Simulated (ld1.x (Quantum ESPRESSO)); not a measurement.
# Pseudopotential generation for At

- system: astatine (At, Z = 85), core [Xe] 4f14 5d10, reference valence 6s1.75 6p5.25, valence charge 7.
- method: RRKJ potential, LDA (PZ), fully relativistic, made with ld1.x (Quantum ESPRESSO) 7.5

**Input file**
```
 &input
   title='At', zed=85., rel=2, dft='PZ', iswitch=3,
   config='[Xe] 4f14 5d10 6s1.75 6p5.25', rel_dist='average',
   nld=3, rlderiv=2.05, eminld=-3.0, emaxld=5.0, deld=0.02
 /
 &inputp
   pseudotype=2, tm=.false., lloc=-1, rcloc=0.60,
   nlcc=.false.,
   file_pseudopw='At.UPF', file_wfcaegen='ae.wfc', file_wfcncgen='nc.wfc', file_beta='beta', file_chi='chi'
 /
2
6S  1  0   1.75   0.00  0.70  0.70  0.0
6P  2  1   5.25   0.00  1.90  1.90  0.0
 &test
   configts(1)='6s1.75 6p5.25'
 /
```

Run as:
```bash
ld1.x < At.in > At.out
```

**Output**
```
     Program LD1 v.7.5
     --------------------------- All-electron run ----------------------------

     At
     dirac relativistic calculation

     atomic number is 85.00
     dft =PZ   lsd =0 sic =0 latt =0  beta=0.20 tr2=1.0E-14
     Exchange-correlation= PZ
                           (   1   1   0   0   0   0   0)
     mesh =1285 r(mesh) = 100.21809 a.u. xmin = -7.00 dx = 0.01250
     1 Ry =  13.60569312 eV, c = 137.03599908

     n l j   nl                  e(Ry)          e(Ha)          e(eV)
     Spin orbit split results
     1 0 0.5 1S 1( 2.00)     -7032.7348     -3516.3674    -95685.2317
     2 0 0.5 2S 1( 2.00)     -1273.8527      -636.9264    -17331.6490
     2 1 0.5 2P 1( 2.00)     -1225.1594      -612.5797    -16669.1431
     2 1 1.5 2P 1( 4.00)     -1034.2069      -517.1034    -14071.1013
     3 0 0.5 3S 1( 2.00)      -310.7385      -155.3693     -4227.8130
     3 1 0.5 3P 1( 2.00)      -288.6792      -144.3396     -3927.6807
     3 1 1.5 3P 1( 4.00)      -245.6394      -122.8197     -3342.0939
     4 0 0.5 4S 1( 2.00)       -73.1326       -36.5663      -995.0193
     4 1 0.5 4P 1( 2.00)       -63.4641       -31.7321      -863.4737
     4 1 1.5 4P 1( 4.00)       -52.6964       -26.3482      -716.9717
     3 2 1.5 3D 1( 4.00)      -209.6867      -104.8433     -2852.9328
     3 2 2.5 3D 1( 6.00)      -200.6323      -100.3162     -2729.7416
     5 0 0.5 5S 1( 2.00)       -13.6955        -6.8478      -186.3372
     5 1 0.5 5P 1( 2.00)       -10.2313        -5.1157      -139.2044
     5 1 1.5 5P 1( 4.00)        -8.0195        -4.0097      -109.1105
     4 2 1.5 4D 1( 4.00)       -37.0169       -18.5084      -503.6399
     4 2 2.5 4D 1( 6.00)       -35.0094       -17.5047      -476.3268
     4 3 2.5 4F 1( 6.00)       -14.5529        -7.2764      -198.0022
     4 3 3.5 4F 1( 8.00)       -14.0753        -7.0376      -191.5036
     5 2 1.5 5D 1( 4.00)        -3.1027        -1.5514       -42.2145
     5 2 2.5 5D 1( 6.00)        -2.8130        -1.4065       -38.2728
     6 0 0.5 6S 1( 1.75)        -1.4524        -0.7262       -19.7605
     6 1 0.5 6P 1( 1.75)        -0.6816        -0.3408        -9.2730
     6 1 1.5 6P 1( 3.50)        -0.4564        -0.2282        -6.2099
     Averaged results
     1 0     1S 1( 2.00)     -7032.7348     -3516.3674    -95685.2317
     2 0     2S 1( 2.00)     -1273.8527      -636.9264    -17331.6490
     2 1     2P 1( 6.00)     -1097.8577      -548.9289    -14937.1152
     3 0     3S 1( 2.00)      -310.7385      -155.3693     -4227.8130
     3 1     3P 1( 6.00)      -259.9860      -129.9930     -3537.2895
     4 0     4S 1( 2.00)       -73.1326       -36.5663      -995.0193
     4 1     4P 1( 6.00)       -56.2857       -28.1428      -765.8057
     3 2     3D 1(10.00)      -204.2541      -102.1270     -2779.0181
     5 0     5S 1( 2.00)       -13.6955        -6.8478      -186.3372
     5 1     5P 1( 6.00)        -8.7568        -4.3784      -119.1418
     4 2     4D 1(10.00)       -35.8124       -17.9062      -487.2520
     4 3     4F 1(14.00)       -14.2800        -7.1400      -194.2887
     5 2     5D 1(10.00)        -2.9289        -1.4644       -39.8495
     6 0     6S 1( 1.75)        -1.4524        -0.7262       -19.7605
     6 1     6P 1( 5.25)        -0.5315        -0.2657        -7.2310

     final scf error:  8.5E-15 reached in  34 iterations

     Etot =  -45830.962480 Ry,  -22915.481240 Ha, -623562.011035 eV

     Ekin =   54118.078934 Ry,   27059.039467 Ha,  736313.974377 eV
     Encl = -116656.715790 Ry,  -58328.357895 Ha,-1587195.475769 eV
     Eh   =   17514.757466 Ry,    8757.378733 Ha,  238300.415212 eV
     Exc  =    -807.083091 Ry,    -403.541545 Ha,  -10980.924855 eV

     normalization and overlap integrals

     s(1S/1S) =  1.000000  <r> =   0.0153  <r2> =    0.0003  r(max) =   0.0093
     s(2S/2S) =  1.000000  <r> =   0.0636  <r2> =    0.0049  r(max) =   0.0547
     s(2P/2P) =  1.000000  <r> =   0.0520  <r2> =    0.0034  r(max) =   0.0400
     s(2P/2P) =  1.000000  <r> =   0.0613  <r2> =    0.0046  r(max) =   0.0477
     s(3S/3S) =  1.000000  <r> =   0.1654  <r2> =    0.0314  r(max) =   0.1545
     s(3P/3P) =  1.000000  <r> =   0.1560  <r2> =    0.0285  r(max) =   0.1433
     s(3P/3P) =  1.000000  <r> =   0.1729  <r2> =    0.0347  r(max) =   0.1584
     s(4S/4S) =  1.000000  <r> =   0.3633  <r2> =    0.1491  r(max) =   0.3438
     s(4P/4P) =  1.000000  <r> =   0.3634  <r2> =    0.1504  r(max) =   0.3395
     s(4P/4P) =  1.000000  <r> =   0.3986  <r2> =    0.1806  r(max) =   0.3753
     s(3D/3D) =  1.000000  <r> =   0.1498  <r2> =    0.0263  r(max) =   0.1234
     s(3D/3D) =  1.000000  <r> =   0.1549  <r2> =    0.0280  r(max) =   0.1281
     s(5S/5S) =  1.000000  <r> =   0.7886  <r2> =    0.6964  r(max) =   0.7370
     s(5P/5P) =  1.000000  <r> =   0.8339  <r2> =    0.7828  r(max) =   0.7652
     s(5P/5P) =  1.000000  <r> =   0.9205  <r2> =    0.9540  r(max) =   0.8456
     s(4D/4D) =  1.000000  <r> =   0.4002  <r2> =    0.1849  r(max) =   0.3614
     s(4D/4D) =  1.000000  <r> =   0.4113  <r2> =    0.1951  r(max) =   0.3753
     s(4F/4F) =  1.000000  <r> =   0.4150  <r2> =    0.2045  r(max) =   0.3270
     s(4F/4F) =  1.000000  <r> =   0.4209  <r2> =    0.2103  r(max) =   0.3312
     s(5D/5D) =  1.000000  <r> =   1.1026  <r2> =    1.3961  r(max) =   0.9463
     s(5D/5D) =  1.000000  <r> =   1.1402  <r2> =    1.4944  r(max) =   0.9825
     s(6S/6S) =  1.000000  <r> =   1.9477  <r2> =    4.2784  r(max) =   1.7029
     s(6P/6P) =  1.000000  <r> =   2.3569  <r2> =    6.3655  r(max) =   1.9785
     s(6P/6P) =  1.000000  <r> =   2.7373  <r2> =    8.6289  r(max) =   2.2420

     ------------------------ End of All-electron run ------------------------

     --------------------- Generating NC pseudopotential ---------------------

      Generating local potential from pseudized AE potential:
      Matching radius rcloc =   0.6000

      Local pseudo, rcloc= 0.596 Estimated cut-off energy=    68.70 Ry

     Fully relativistic calculation: |psi|^2

     Wfc 6S LC norm =  0.99984753 SC norm =  0.00014772 missing  0.00000475

     Wfc 6P LC norm =  0.99989793 SC norm =  0.00010162 missing  0.00000046

     Wfc 6P LC norm =  0.99992553 SC norm =  0.00006623 missing  0.00000824

      Wfc   6S  rcut= 0.692  Estimated cut-off energy=      268.60 Ry
      This function has    0 nodes for 0 < r <    0.692

      Wfc   6P  rcut= 1.882  Estimated cut-off energy=       48.76 Ry
     l=   1 Node at 0.46410185
      This function has    1 nodes for 0 < r <    1.882

 %%%%%%%%%%%%%%%%%%%%%%%%%%%%%%%%%%%%%%%%%%%%%%%%%%%%%%%%%%%%%%%%%%%%%%%%%%%%%%
     Error in routine compute_phi (1):
     phi has nodes before r_c
 %%%%%%%%%%%%%%%%%%%%%%%%%%%%%%%%%%%%%%%%%%%%%%%%%%%%%%%%%%%%%%%%%%%%%%%%%%%%%%

     stopping ...
```

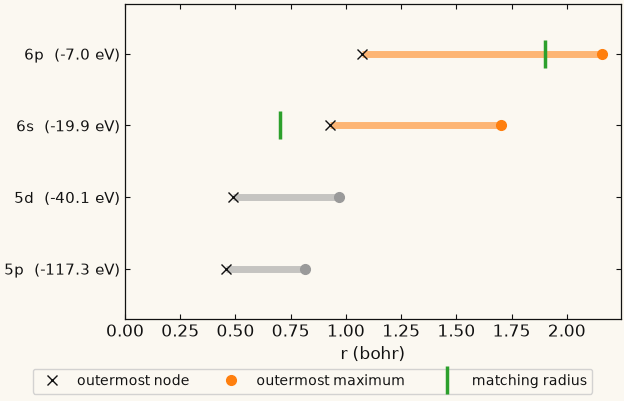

**Figure 1.** Outer shells of the all-electron reference atom: each bar runs from the outermost node (or the nucleus) to the outermost maximum of u(r); the tick is the radius chosen for the pseudo-wave. Shells without a tick have no pseudo-wave of their own. Levels, nodes and maxima are from ld1.x, scalar-relativistic.

- Radii against the shells: 6s: 0.70 bohr, inside the outermost node; 6p: 1.90 bohr, between node and maximum.

**Outcome**

- outcome: ended with an error
- hardware: 1 CPU thread, shared host

**What went wrong**

The generator stopped with the message “compute_phi: phi has nodes before r_c”. In words: the RRKJ expansion in Bessel functions gave a pseudo-wave with a node inside its radius. The 6s radius (0.700 bohr) lies inside the outermost all-electron node (0.929 bohr).

Timing: the run behind this lasted 0.19 s of wall time on one thread (processor not recorded).
